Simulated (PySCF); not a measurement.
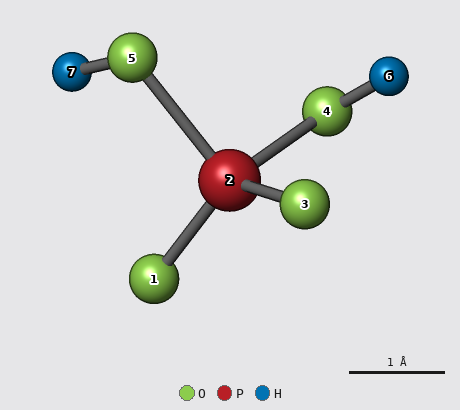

PH2O4 (charge −1), before the relaxation. A ball-and-stick model, seen from a free direction.

The start comes from GFN2-xTB.

Theory: PBE0-D3(BJ)/def2-SVP geometry optimisation, gas phase in PySCF 2.14.0, density-fitted response routines.

```xyz
7

O    -0.8080   -0.9763    1.1922
P    -0.4257   -0.1652    0.0087
O    -1.3422    0.1447   -1.1174
O     0.2067    1.2895    0.5389
O     0.9745   -0.8367   -0.6075
H     0.0966    1.8182   -0.2464
H     1.3047   -1.2644    0.1773
```

**Predict the outcome.**

Over 7 geometry steps the energy falls by 6.14 kJ/mol. Largest force component: 0.9 eV/Å at the start, 0.015 eV/Å at the end. H7 moves most after the best rigid fit: 0.24 Å. Largest moves by element: H 0.24 Å, O 0.09 Å, P 0.06 Å. Among the contacts that change: O1–P2 1.485 → 1.502 Å, O4–H6 0.953 → 0.964 Å. Bond angles that change, for instance: O4–P2–O5 98.6° → 100.6°.

Step by step:

```
step  E − E(0), kJ/mol  largest force component, eV/Å
   0              0.00                         0.9024
   1             -5.09                         0.2126
   2             -5.44                         0.0825
   3             -5.62                         0.0750
   4             -5.86                         0.1411
   5             -6.04                         0.1636
   6             -6.13                         0.0583
   7             -6.14                         0.0152
```

The structure at the end:

```xyz
7

O    -0.7419   -0.9320    1.2296
P    -0.3687   -0.1416    0.0082
O    -1.2661    0.1573   -1.1585
O     0.2218    1.3440    0.4966
O     1.0302   -0.8563   -0.5643
H    -0.1002    1.9294   -0.1978
H     1.2316   -1.4910    0.1320
```

After the run, drawn alike:

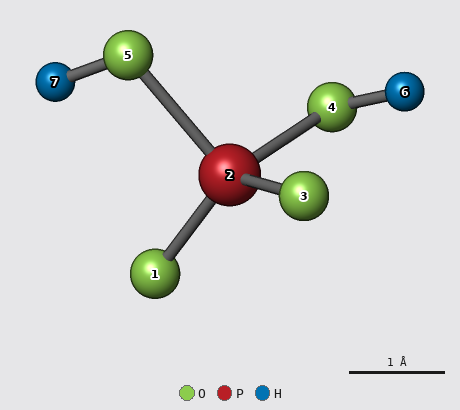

Limits of the set-up: the basis has no diffuse functions, which an anion needs.

The PBE0-D3(BJ)/def2-SVP geometry optimisation behind this (7 atoms in its input) took 16 s on one thread (processor not recorded).
